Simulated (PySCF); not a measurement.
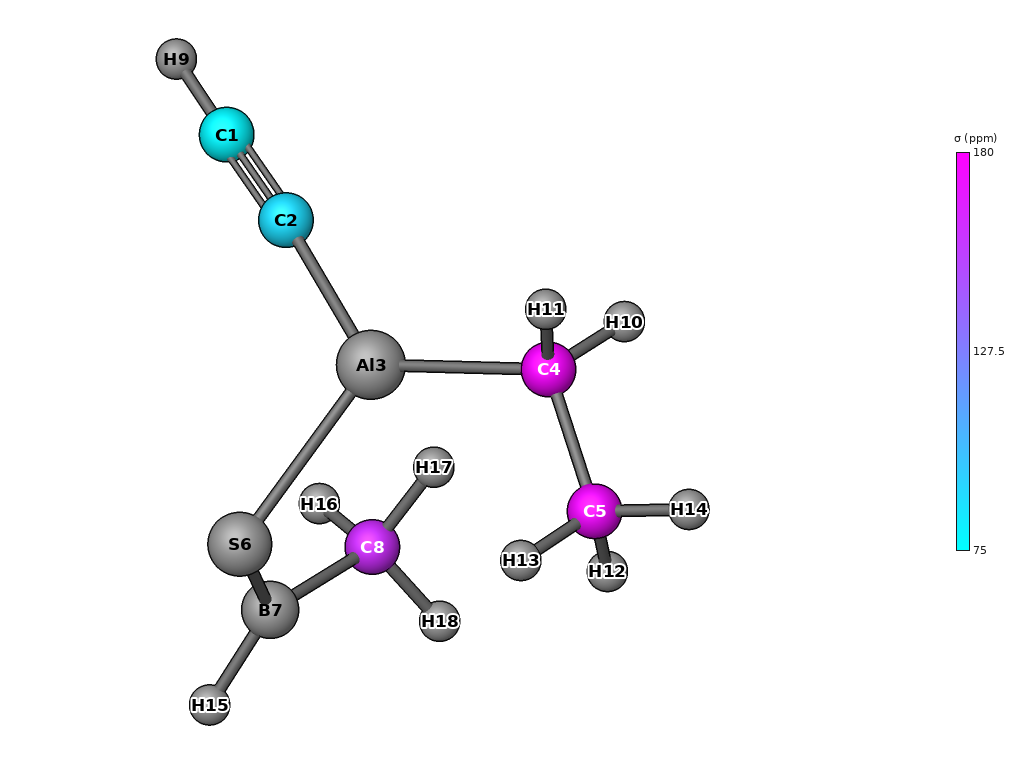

Atoms are coloured by their isotropic NMR shieldings (C only, the others grey). The computed structure is the end point of a GFN2-xTB optimisation. No frequency run is at hand to confirm it as a minimum. Method: GIAO PBE0/pcSseg-1 NMR shielding, non-relativistic, gas phase (PySCF 2.14.0).

List the isotropic NMR shieldings of the C atoms.

```
atom  σ (ppm)
  C1     78.6
  C2     88.6
  C4    176.4
  C5    174.6
  C8    160.0
```

The geometry is semi-empirical. Around Al, B such bond lengths and angles can be off by a tenth of an ångström or more and by several degrees, and values that hang on the shape move with them.

The PBE0/pcSseg-1 NMR shielding run behind this (18 atoms in its input) took 68 s of wall time on one thread of Arm Neoverse N1, with a peak memory of 0.9 GiB. The host was shared with other jobs, which can slow a run.
